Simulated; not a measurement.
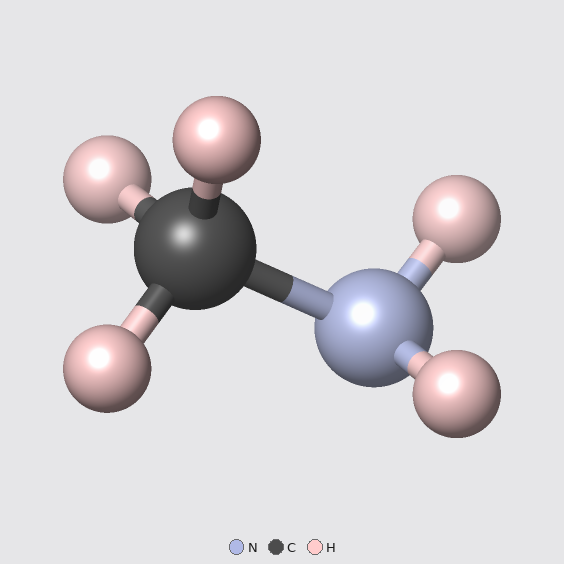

Rendered structure (ball-and-stick style). Every bond is drawn as one stick, whatever its order.

The computed structure is the end point of a PBE0-D4/def2-TZVP optimisation.

Question: Which formula does it have?

Answer: CH₅N, 7 atoms: 1 carbon, 5 hydrogen and 1 nitrogen.

Question: How many sets of symmetry-equivalent atoms are there?

Answer: 5: 1 N, 1 C, 2 H, 2 H, 1 H.

Question: What is the point group of this geometry?

Answer: Cs.

Question: How many bonds of each kind are drawn?

Answer: 3 C–H, 2 N–H, 1 C–N. Sticks follow a distance rule.

The parts below concern this one geometry. Atoms keep their numbers from picture to picture.

### Shape

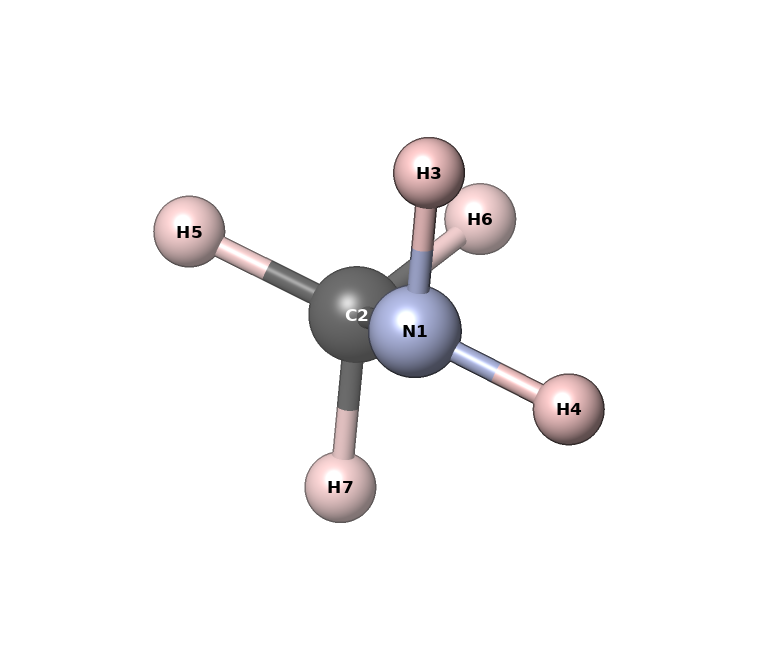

C2 lies behind N1. The molecule seen a little off the N1–C2 bond, N1 in front. Atoms fade into the background with distance from the viewer.

Question: What is the torsion angle H3–N1–C2–H5? The sign is positive where the front bond must turn clockwise to cover the back bond.

Answer: −63°, synclinal (gauche).

### Charges

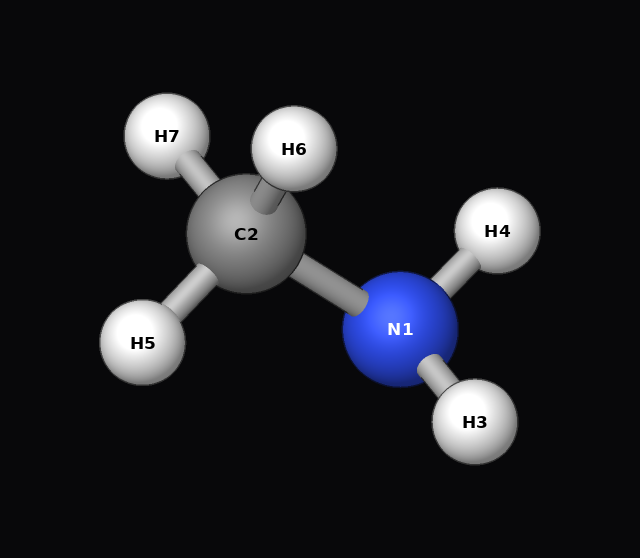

The questions are on Mulliken charges. Method: RKS PBE0-D4/def2-TZVP.

Question: Which atom carries the highest charge (most positive or least negative)?

Answer: H3, H4 (0.22 e).

Question: And the lowest?

Answer: N1 (−0.52 e).

List the Mulliken charges.

| atom | value (e) |
| --- | --- |
| N1 | −0.52 |
| C2 | −0.27 |
| H3 | 0.22 |
| H4 | 0.22 |
| H5 | 0.12 |
| H6 | 0.10 |
| H7 | 0.12 |

### Electronic properties

Level of theory: RKS PBE0-D4/def2-TZVP.

Question: What is the harmonic zero-point energy?

Answer: 168.5 kJ/mol.

Question: What is the dipole moment?

Answer: 1.35 D.

Question: Give the dispersion correction at this level.

Answer: −4.4 kJ/mol.

### Vibrations

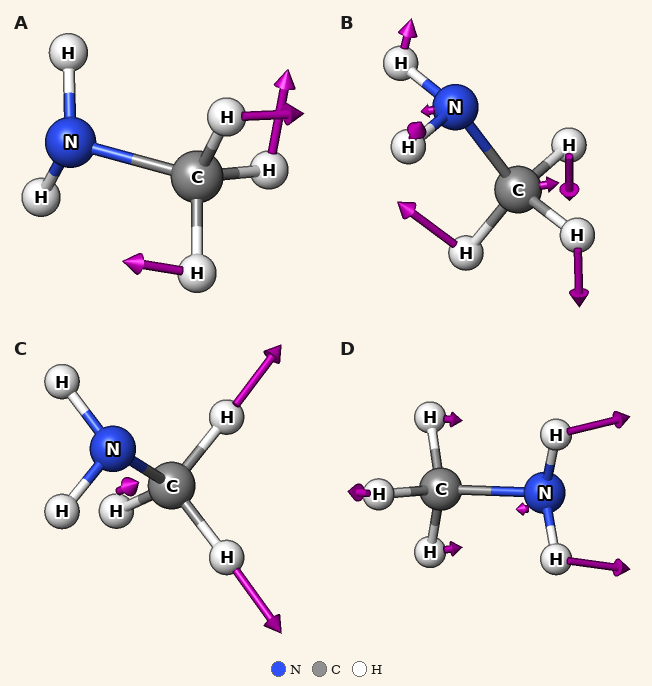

4 normal modes of one molecule or complex, as arrows. Harmonic vibrations computed with RKS PBE0-D4/def2-TZVP at a stationary point of the same level.

Question: Match the panels to the wavenumbers 832 cm⁻¹, 1169 cm⁻¹, 1512 cm⁻¹, 3081 cm⁻¹.

Answer: A: 1512 cm⁻¹, H–C–H bending
B: 1169 cm⁻¹, H–C–N bending
C: 3081 cm⁻¹, out-of-phase stretching of 3 C–H bonds
D: 832 cm⁻¹, C–N–H bending

Mulliken values depend strongly on the basis set and can even reverse the polarity of a bond.

Wall-clock times with 7 atoms in the input: PBE0-D4/def2-TZVP relaxation, 2.8 s; PBE0-D4/def2-TZVP vibrational analysis, 12 s. They ran on 4 threads of Arm Neoverse V2. Launch command: `dft run in.yaml --threads 4 --pin off --events-out ev --progress --plain --max-ram 9574MiB`. Each time covers all that its run computed. The hosts were shared with other jobs. The program was a development build.
